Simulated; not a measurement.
# CmSe: single-point calculation (part 2 of 2)

CmSe (slab, 6 atoms in the cell); DFT PBE+U, scalar-relativistic, plane waves, PAW, Ueff = 4 eV on Cm f, spin-polarised; cutoff 420 eV, 6×6×1 k-mesh, Gaussian smearing of 0.1 eV, collinear spins. It belongs to a series of runs on one base structure; here: (1 1 1) slab cut from the bulk.

Geometry of the input (Å; fractional positions):
```
4.6681  0.0000  0.0000
-2.3341  4.0427  0.0000
0.0000  0.0000  23.5759
Cm 0.3333  0.6667  0.3181
Se 0.6667  0.3333  0.3585
Cm 0.6667  0.3333  0.4798
Se 0.0000  0.0000  0.5202
Cm 0.0000  0.0000  0.6415
Se 0.3333  0.6667  0.6819
```

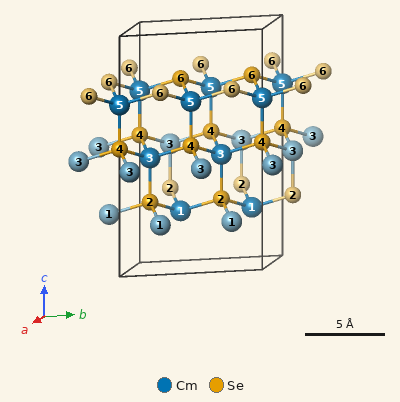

The input geometry (ball-and-stick view of the 1 × 2 repeat of the cell, with the vacuum cut short, seen slightly off an axis; neighbours outside the cell are drawn fainter; atoms are numbered from 1 in the order of the input).

## Output, continued
```
--- Per-component energies (eV) ---
  E_band       = -2166.160771
  E_kinetic    = 1419.680008
  E_local      = -70787.951775  (includes V_loc(G=0)·N_el)
  E_nonlocal   = 555.041161
  E_hartree    = 34164.299852
  E_xc         = -838.229453
  E_vxc        = -867.610498  (∫ρ·V_xc dr)
  E_hubbard    = 0.385772  (on-site DFT+U / exact-exchange correction)
  E_vhub       = -41.512946  (the Hubbard potential's part of the band-sum identity)
  E_paw        = -47449.547643  (= ΣΔE_a)
  E_vpaw       = -772.363771  (= ΣTr[D̂ρ^β])
  E_aug_tail   = -0.001719  (compensation charges beyond the density's cutoff)
  E_efield     = 0.000224  (sawtooth field / dipole correction)
  E_vefield    = -0.038163  (∫n·V_field dr)
  E_ewald      = 17941.018325
  E_smearing   = -0.005864  (= −TS)
  E_closure    = -0.000000  (closes the sum)
  Σ components = -64995.311110   (vs F -64995.311110, Δ=0.00e0)
--- Forces (eV/Å), atoms counted from 1 ---
  atom   1  Cm    -0.00000000    -0.00000000     0.18130698
  atom   2  Se    -0.00000000     0.00000000    -0.12250045
  atom   3  Cm     0.00000000    -0.00000000    -0.09889683
  atom   4  Se    -0.00000000     0.00000000    -0.00986801
  atom   5  Cm    -0.00000000    -0.00000000     0.12418144
  atom   6  Se    -0.00000000     0.00000000    -0.07422785
  max |Σ_I F_I| component: 4.73e-6 eV/Å
--- Band table (eV; the first three rows and the last of 14) ---
  k-point 0 ↑: bands = ["-50.8085", "-50.7668", "-50.6777", "-45.8434", "-45.8426", "-45.8426", "-45.8381", "-45.8381", "-45.7178", "-45.7149", "-45.7149", "-45.7097", "-45.7097", "-45.0989", "-45.0989", "-45.0865", "-45.0865", "-45.0834", "-20.7430", "-20.6849", "-20.6604", "-20.6604", "-20.6511", "-20.6511", "-20.6192", "-20.5018", "-20.5018", "-11.4420", "-11.1863", "-10.5028", "-4.0497", "-4.0497", "-4.0325", "-4.0192", "-4.0192", "-3.9957", "-3.9564", "-3.9493", "-3.9493", "-3.9041", "-3.9041", "-3.8886", "-3.8802", "-3.8802", "-3.8802", "-3.8729", "-3.8371", "-3.8238", "-3.8238", "-3.7629", "-3.7519", "-2.1726", "-1.8840", "-1.4966", "-1.4966", "-1.3107", "-1.3107", "-0.7976", "-0.7976", "-0.7230", "1.3311", "2.6273", "3.4857", "3.4857", "3.6179", "3.6179", "3.8069", "3.9522", "3.9522", "4.0335", "4.4187", "5.4651", "5.8442", "5.8442", "6.2549"]
  k-point 1 ↑: bands = ["-50.8083", "-50.7666", "-50.6775", "-45.8435", "-45.8426", "-45.8425", "-45.8381", "-45.8381", "-45.7178", "-45.7149", "-45.7148", "-45.7097", "-45.7097", "-45.0989", "-45.0988", "-45.0865", "-45.0865", "-45.0834", "-20.7408", "-20.6977", "-20.6786", "-20.6655", "-20.6651", "-20.6555", "-20.6178", "-20.5249", "-20.5064", "-11.3517", "-11.1194", "-10.4235", "-4.0807", "-4.0488", "-4.0394", "-4.0185", "-4.0098", "-3.9724", "-3.9570", "-3.9529", "-3.9443", "-3.9118", "-3.9101", "-3.9039", "-3.8948", "-3.8846", "-3.8729", "-3.8679", "-3.8386", "-3.8258", "-3.8251", "-3.7701", "-3.7572", "-2.1524", "-1.9298", "-1.7458", "-1.3987", "-1.3787", "-1.2003", "-0.9995", "-0.6660", "-0.4619", "1.8625", "2.8488", "3.1794", "3.2446", "3.2560", "3.6705", "3.7571", "3.9488", "4.0799", "4.5216", "4.7468", "5.2407", "5.8145", "5.9969", "6.1540"]
  k-point 2 ↑: bands = ["-50.8080", "-50.7664", "-50.6773", "-45.8435", "-45.8426", "-45.8424", "-45.8381", "-45.8381", "-45.7179", "-45.7149", "-45.7147", "-45.7097", "-45.7096", "-45.0988", "-45.0987", "-45.0866", "-45.0865", "-45.0834", "-20.7535", "-20.7395", "-20.7032", "-20.6756", "-20.6684", "-20.6643", "-20.6165", "-20.5705", "-20.5154", "-11.1670", "-10.9932", "-10.2666", "-4.1172", "-4.0581", "-4.0254", "-4.0217", "-4.0004", "-3.9770", "-3.9634", "-3.9500", "-3.9341", "-3.9333", "-3.9217", "-3.9169", "-3.8998", "-3.8833", "-3.8741", "-3.8648", "-3.8571", "-3.8285", "-3.8186", "-3.7966", "-3.7638", "-2.3460", "-2.0539", "-1.7769", "-1.2710", "-1.2265", "-1.0718", "-0.9866", "-0.4074", "-0.0980", "2.0029", "2.4768", "2.8429", "3.4528", "3.4568", "3.8343", "3.9356", "4.1695", "4.3589", "4.3595", "4.6829", "5.3417", "5.4867", "5.6062", "5.7565"]
  k-point 6 ↓: bands = ["-46.8475", "-46.8454", "-46.7854", "-45.8565", "-45.8557", "-45.8541", "-45.8500", "-45.8500", "-45.7278", "-45.7235", "-45.7225", "-45.7163", "-45.7159", "-45.1115", "-45.1106", "-45.0992", "-45.0990", "-45.0961", "-17.9344", "-17.8908", "-17.8047", "-17.7827", "-17.7707", "-17.7533", "-17.7408", "-17.6951", "-17.6539", "-10.9009", "-10.7719", "-10.0945", "-1.9400", "-1.6669", "-1.6379", "-1.3157", "-1.1654", "-0.9685", "-0.6909", "-0.5201", "0.0438", "3.2309", "3.3427", "3.5488", "3.8722", "3.8959", "3.9586", "3.9798", "3.9992", "4.0404", "4.0498", "4.0774", "4.1048", "4.1350", "4.1396", "4.1605", "4.1665", "4.1852", "4.2106", "4.2146", "4.2392", "4.2860", "4.2946", "4.3284", "4.3371", "4.7621", "4.7756", "4.9076", "5.1805", "5.2343", "5.4997", "5.5099", "6.0029", "7.1766", "7.2422", "7.3731", "7.4214"]
Occupation matrices written to [file]
--- Löwdin populations: 6 sites ---
  site symbol       q [e]    m [muB]
     0     Cm     17.7233     8.2262
     1     Se     16.2446    -0.0725
     2     Cm     17.6458     7.8696
     3     Se     16.2316    -0.1073
     4     Cm     17.5012     7.5679
     5     Se     16.3532    -0.1020
  spilling = 0.002945 (of n_electrons = 102.000000)
--- Occupation matrices: 3 shells (run DFT+U table (all-electron-ortho-atomic); ε = 4.11e-4) ---
  Cm0 f_5F: site group C3v (3m)
  Cm0 f_5F up     Tr n = 6.9931  λ = 0.997 0.999 0.999 0.999 1.000 1.000 1.000  [y(3x2-y2) 0.74 A1(1.00) | 6× xz2 0.17 E(0.67)]
  Cm0 f_5F dn     Tr n = 0.0479  λ = 0.001 0.003 0.003 0.006 0.006 0.006 0.022  [z3 0.72 A1(1.00) | 2× xz2 0.50 E(1.00) | 3× x(x2-3y2) 0.33 E(0.67) | y(3x2-y2) 0.72 A1(1.00)]
  Cm2 f_5F: site group C3v (3m)
  Cm2 f_5F up     Tr n = 6.9900  λ = 0.995 0.999 0.999 0.999 0.999 0.999 0.999  [z3 0.55 (A1 1.00) A1(1.00) | 6× xz2 0.17 (T1 0.50) E(0.67)]
  Cm2 f_5F dn     Tr n = 0.0603  λ = 0.006 0.006 0.006 0.006 0.006 0.006 0.024  [6× xz2 0.17 (T1 0.50) E(0.67) | z3 0.52 (A1 1.00) A1(1.00)]
  Cm4 f_5F: site group C3v (3m)
  Cm4 f_5F up     Tr n = 6.9905  λ = 0.995 0.999 0.999 0.999 0.999 0.999 0.999  [z3 0.50 (A1 1.00) A1(1.00) | 6× xz2 0.17 (T1 0.50) E(0.67)]
  Cm4 f_5F dn     Tr n = 0.0604  λ = 0.007 0.007 0.007 0.008 0.008 0.008 0.015  [3× z(x2-y2) 0.27 (T2 1.00) E(0.67) | x(x2-3y2) 1.00 (T1 1.00) A2(1.00) | 2× xz2 0.41 (T1 1.00) E(1.00) | y(3x2-y2) 0.56 (A1 0.99) A1(1.00)]
  Tr n, λ and their labels are of the run-group-symmetrised matrices; stabiliser: 6 of 12 elements of G0×{1,Θ} (closed), max defect 4.2e-15 at τ = 8.7e-5
```

## File populations.tsv
```
# site	symbol	l	j	q_up	q_dn
# orbitals = lowdin
# n_electrons = 102.000000
# spilling = 0.002945
# projection_atom_Cm: [Xe 4f14 5d10] 5f7 6s2 6p6 6d1 7s2
# projection_atom_Se: [Ar] 3d10 4s2 4p4
0	Cm	0_6S	-	0.994161	0.994863
0	Cm	0_7S	-	0.510313	0.264429
0	Cm	1_6P	-	2.992741	2.988588
0	Cm	2_6D	-	1.483884	0.451074
0	Cm	3_5F	-	6.993665	0.049606
1	Se	0_4S	-	0.856638	0.845672
1	Se	1_4P	-	2.229476	2.312938
1	Se	2_3D	-	4.999945	4.999903
2	Cm	0_6S	-	0.991614	0.992930
2	Cm	0_7S	-	0.312400	0.234722
2	Cm	1_6P	-	2.991603	2.987195
2	Cm	2_6D	-	1.471285	0.610661
2	Cm	3_5F	-	6.990792	0.062575
3	Se	0_4S	-	0.840210	0.840616
3	Se	1_4P	-	2.221983	2.328895
3	Se	2_3D	-	4.999944	4.999904
4	Cm	0_6S	-	0.992253	0.993665
4	Cm	0_7S	-	0.306750	0.231327
4	Cm	1_6P	-	2.991432	2.988311
4	Cm	2_6D	-	1.252823	0.690605
4	Cm	3_5F	-	6.991296	0.062725
5	Se	0_4S	-	0.874328	0.868224
5	Se	1_4P	-	2.251315	2.359494
5	Se	2_3D	-	4.999948	4.999923
```

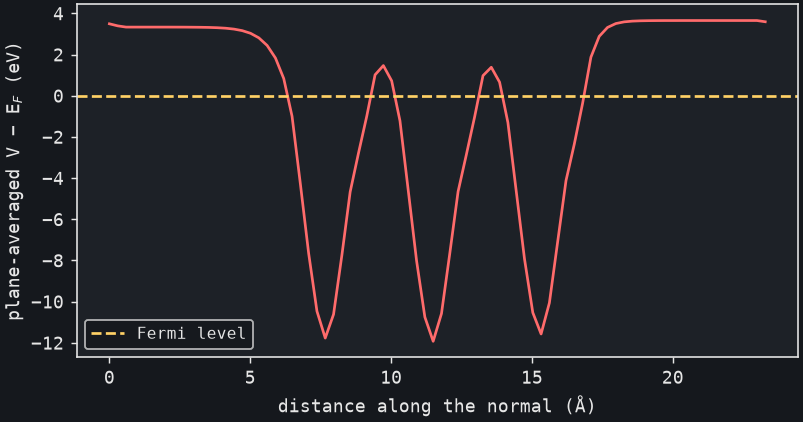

Plane average of the electrostatic potential energy of an electron across the cell, from the Fermi level. The vacuum level lies 3.65 eV above the Fermi level on the upper side and 3.33 eV on the lower.

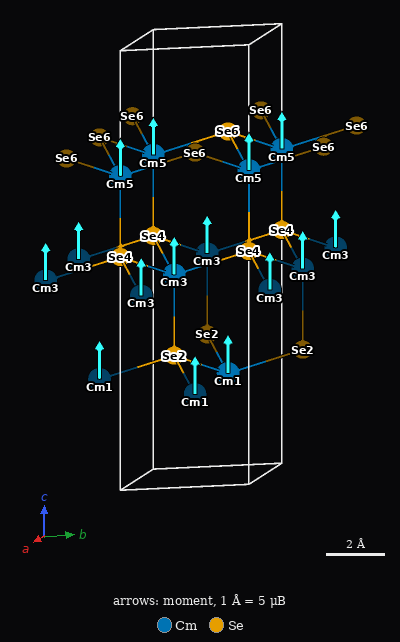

Magnetic moments of the sites as teal arrows (ball-and-stick view of the cell of the calculation, with the vacuum cut short, seen slightly off an axis; neighbours outside the cell are drawn fainter; atoms are numbered from 1 in the order of the input); small moments hardly show. The run is collinear, so the axis drawn is arbitrary. Site moments: Cm1 (7.07 μB); Cm3 (6.99 μB); Cm5 (6.91 μB); Se6 (−0.07 μB); Se4 (−0.05 μB). They are counted near the atoms and needn't add up to the moment of the cell.

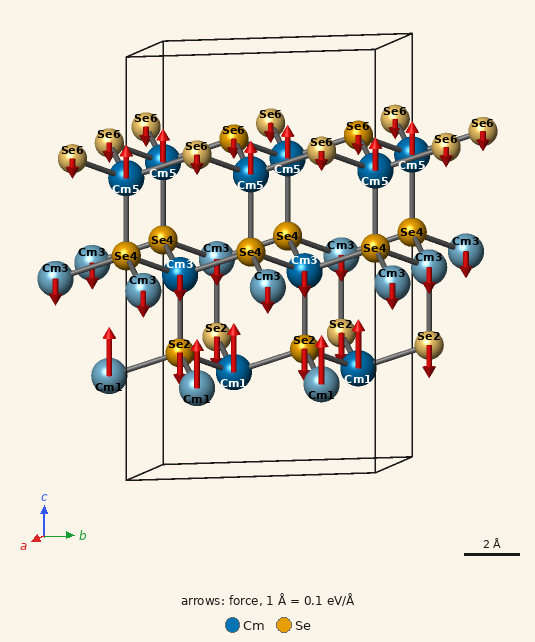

Forces on the atoms as red arrows (ball-and-stick view of the 1 × 2 repeat of the cell, with the vacuum cut short, seen slightly off an axis; neighbours outside the cell are drawn fainter; atoms are numbered from 1 in the order of the input); the smallest are left out. The largest act on Cm1 (0.18 eV/Å); Cm5 (0.12 eV/Å); Se2 (0.12 eV/Å); Cm3 (0.10 eV/Å), among others. The geometry is not a stationary point of this energy.

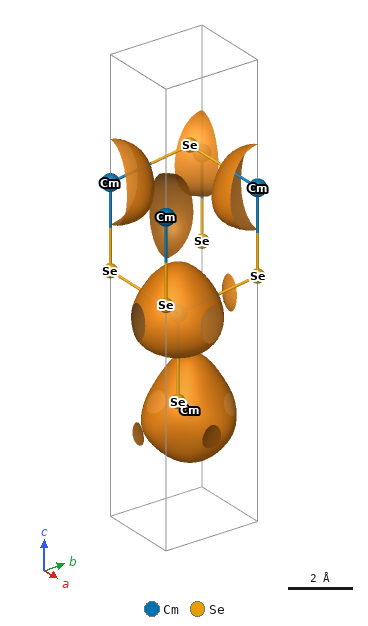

Isosurface of the spin density at +0.04 e/Å³ (orange), seen slightly off an axis. Sticks mark near contacts. The cell of the calculation (6 atoms) carries 23.6 μB net. The fields are those of the smooth PAW valence density.

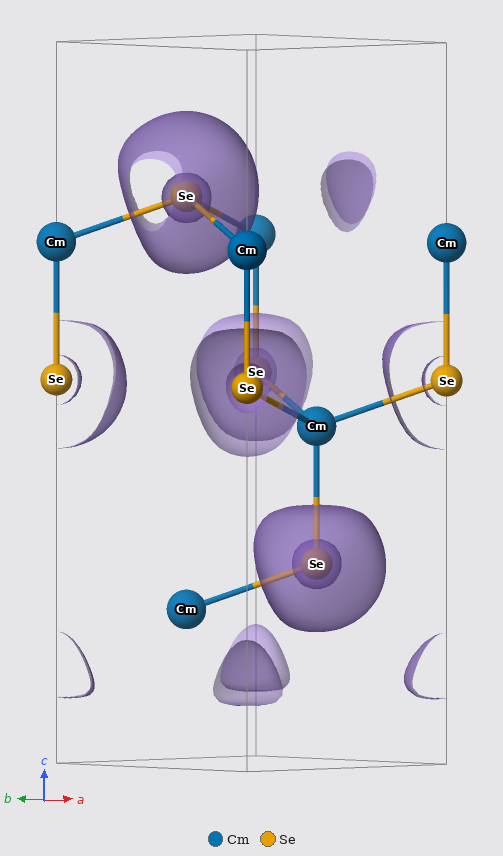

Isosurface of the ELF at 0.6 (purple), seen at an oblique angle. Core shells and regions of very low density are left out. Sticks mark near contacts. Counts are for one cell; the picture repeats the cell along the surface. Along the contacts the grid gives the following. Cm–Se (2.86 Å): the ELF peaks at about 0.80 in the valence shell of Se, 0.9 Å from its nucleus, and drops to about 0.20 between the two atoms; no shared pair; the contact is polar.

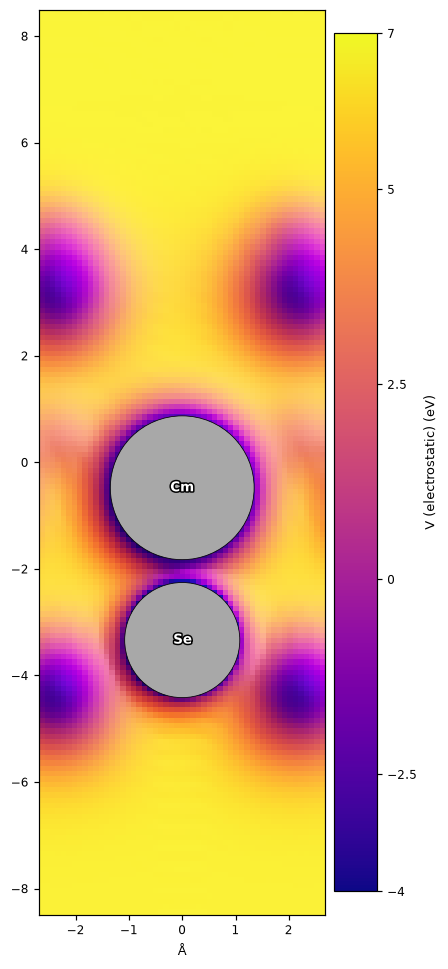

Electrostatic potential (local pseudopotential plus Hartree) felt by an electron on the (100) plane of the calculation cell, a cut from vacuum to vacuum. Grey discs, where drawn, cover atomic cores. Atoms in the plane: Se and Cm.

## Summary

| quantity | value |
| --- | --- |
| outcome | converged |
| electrons treated | 102 |
| free energy | −64995.3111 eV |
| work function, top face | 3.65 eV |
| work function, bottom face | 3.33 eV |
| Fermi energy | 3.034 eV |
| gap on the k-point mesh | none (metallic) |
| net moment of the cell | 23.59 μB |
| integrated absolute moment | 23.99 μB |
| work function (upper face) | 3.65 eV |
| largest force (length of the vector) | 0.181 eV/Å |
| hardware | 4 threads of Arm Neoverse V1, 24 GiB of memory available, shared host |
| wall time | 27 s (CPU time 1.7 min) |
| peak memory | 1.2 GiB |

The electronic state found may not be the lowest one. The program warns: no lower state was ruled out; the exchange-correlation potential is rough where the density is thin. DFT+U on an f shell has many self-consistent states, and spin–orbit coupling is left out here.
